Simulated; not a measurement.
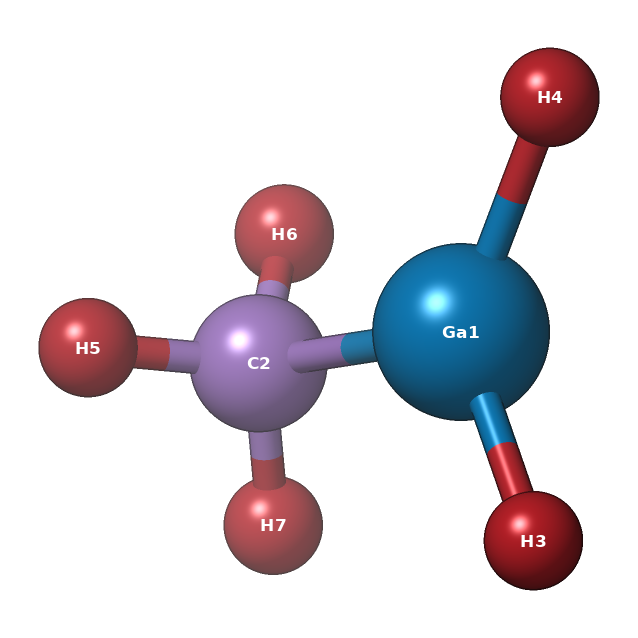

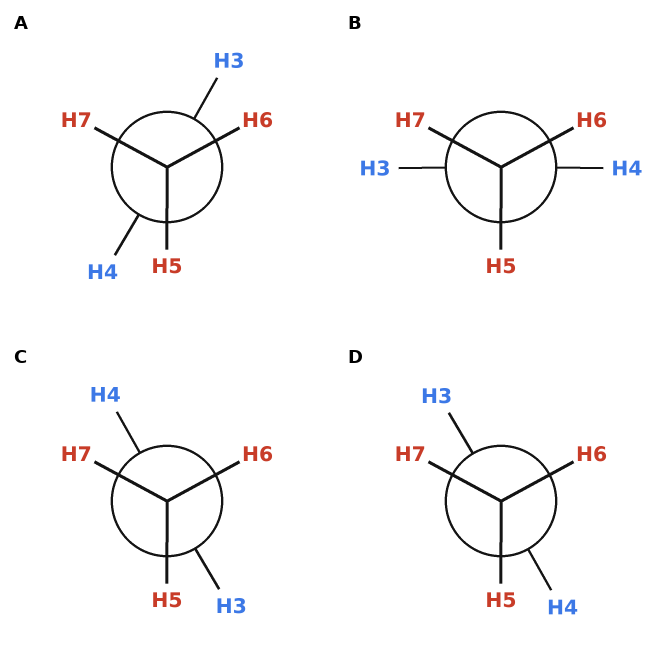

Depth is shown by fading: the farther an atom, the more it takes the colour of the background. Bonds that would overlap in a projection are set slightly apart. The geometry was computed by an optimisation with PBE0-D4/def2-TZVP.

**Which Newman projection shows the view along C2–Ga1, with C2 in front?**

B. The torsion angle H5–C2–Ga1–H3 is 89°, about perpendicular.

The PBE0-D4/def2-TZVP relaxation behind this (7 atoms in its input) took 4.5 s (wall time) on 4 threads of Arm Neoverse V2. The host was shared with other jobs. The program was a development build.
